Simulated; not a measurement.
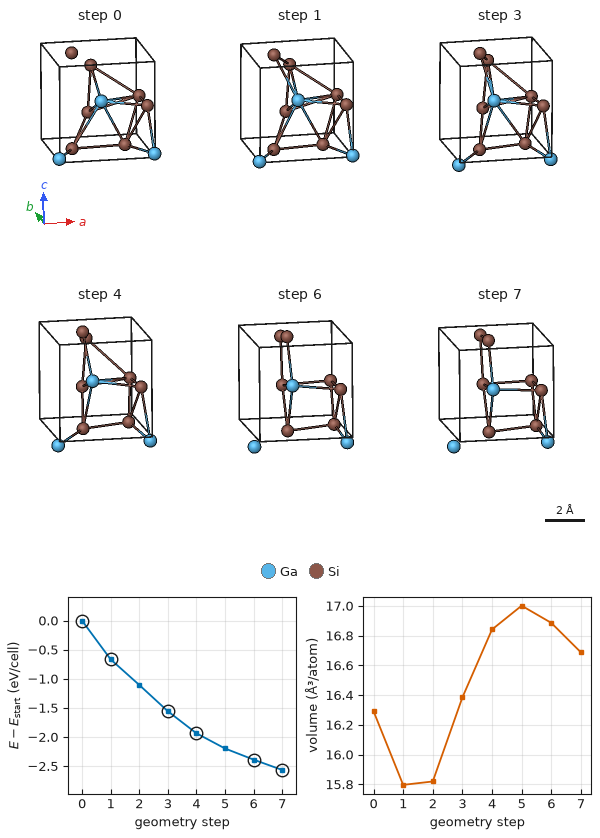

Frames of a relaxation of crystalline GaSi3 (built on the A15_223 type) (coarse preliminary run), marked on the history of the run. A ball-and-stick model of the cell of the calculation, reduced to other axes, seen slightly off an axis. Lengths and directions refer to the drawn axes.

Case: A15 type (Pm-3n, No. 223); cell x1, atoms moved at random (sigma 0.15 Å) and cell strained at random (1.5 %), then relaxed without symmetry.

All numbers below come from an electronic-structure code, DFT PBE, scalar-relativistic, plane waves, PAW.

Input
```yaml
crystal:
  lattice:
    - [5.0692554304, 0.0057188305, -0.0733877532]
    - [0.0057188305, 5.0390963864, -0.020134051]
    - [-0.0733877532, -0.020134051, 5.1035384136]
  atoms:
    - { symbol: Ga, position: [1.0158939419, -0.002981279, -0.0353557598] }
    - { symbol: Ga, position: [0.5034176339, 0.5361277338, 0.5125128695] }
    - { symbol: Si, position: [-0.0339246859, 0.5169396582, 0.2492334647] }
    - { symbol: Si, position: [-0.0416932852, 0.4817268411, 0.7360709965] }
    - { symbol: Si, position: [0.2762729647, 0.9750770285, 0.5254626781] }
    - { symbol: Si, position: [0.7454004773, -0.020620129, 0.5369683982] }
    - { symbol: Si, position: [0.5176897632, 0.7846049202, 0.981837745] }
    - { symbol: Si, position: [0.5169431902, 0.2291252262, -0.0067303922] }
basis:
  ecutwfc: 420
kpoints:
  mp_grid: { grid: [6, 6, 6] }
hamiltonian:
  xc: pbe
scf:
  occupations: { method: gaussian, width: 0.1 }
output:
  forces: true
  stress: true
  eigenvalues: true
relax:
  adjacent_minimum: "off"
  f_tol: 0.015
  max_steps: 120
  cell: { stress_tol: 0.15 }
```

Command:
```bash
dft run input.yaml --threads 1 --pin off --max-ram 2560MiB --backend cpu --events-out ev --progress --plain --runs-dir out
```

### What happens along the run?

The run was cut off at its time limit before the relaxation converged, so the last structure is only a point on the way. Over 7 geometry steps the energy falls by 2.565 eV per cell of the calculation. Largest force component: 2 eV/Å at the start, 0.2 eV/Å at the end. Pressure: 3.68 GPa at the start and −0.89 GPa at the end. The largest move relative to the cell is that of Si8, 1.04 Å roughly along [3 0 −1]. Largest moves by element: Si 1.04 Å, Ga 0.90 Å. Cell: a 5.039 → 4.970 Å (−1.4 %), b 5.070 → 5.479 Å (+8.1 %), c 5.104 → 4.905 Å (−3.9 %), α 88.3° → 91.7°, β 89.5° → 90.3°, γ 89.9° → 90.4°. Volume +2.4 %. Among the contacts that change: Ga2–Si3 2.738 → 4.045 Å, Ga2–Si6 2.551 → 3.487 Å, Ga1–Si8 2.792 → 3.695 Å, Ga1–Si8 (another image) 2.799 → 3.592 Å. Among the angles between lasting bonds that change: Ga2–Si8–Si7 121.1° → 85.3°, Si7–Ga1–Si7 134.1° → 166.8°, Ga1–Si7–Ga1 134.1° → 166.8°. The space group stays P1 (No. 1). From step 0 to 1: Ga2 moves most (0.19 Å), volume −3.0 %, energy −0.665 eV per cell of the calculation. From step 1 to 3: Si8 moves most (0.38 Å), volume +3.7 %, energy −0.891 eV per cell of the calculation. From step 3 to 4: Si7 moves most (0.19 Å), volume +2.8 %, energy −0.379 eV per cell of the calculation. From step 4 to 6: Si3 moves most (0.39 Å), volume +0.3 %, energy −0.453 eV per cell of the calculation. From step 6 to 7: Si3 moves most (0.20 Å), volume −1.2 %, energy −0.178 eV per cell of the calculation.

| step | E − E(0), meV/atom | largest force component, eV/Å | pressure, GPa | volume, Å³/atom |
| --- | --- | --- | --- | --- |
| 0 | 0.00 | 2.0477 | 3.68 | 16.292 |
| 1 | -83.12 | 1.1729 | 2.98 | 15.797 |
| 2 | -137.95 | 0.6124 | 2.80 | 15.820 |
| 3 | -194.44 | 0.5748 | 0.84 | 16.385 |
| 4 | -241.79 | 0.4320 | -0.10 | 16.841 |
| 5 | -274.44 | 0.3437 | -0.63 | 17.001 |
| 6 | -298.38 | 0.1900 | -0.44 | 16.886 |
| 7 | -320.58 | 0.2006 | -0.89 | 16.688 |

The PBE cell relaxation behind this (8 atoms in its input) was stopped at its time limit after 9 min of wall time on one thread of Arm Neoverse V1, with a peak memory of 0.61 GiB. The host was shared, and the program was a development build.
